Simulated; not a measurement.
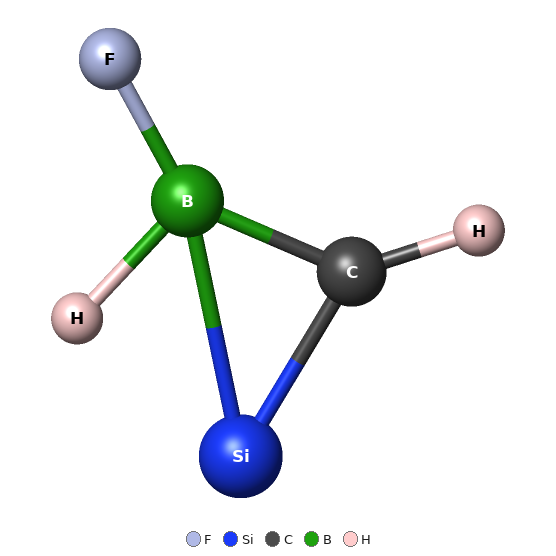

The geometry was computed by an optimisation with PBE0-D4/def2-TZVP. No frequency run is at hand to confirm it as a minimum. Properties computed with RKS PBE0-D4/def2-TZVPP.

**Estimate the HOMO energy (Kohn–Sham orbital).**

−7.26 eV.

**Give the HOMO–LUMO gap at this level.**

5.55 eV.

The PBE0-D4/def2-TZVPP run behind this (6 atoms in its input) took 1.6 s on 2 threads of Arm Neoverse V2. The host was shared with other jobs. The program was a development build.
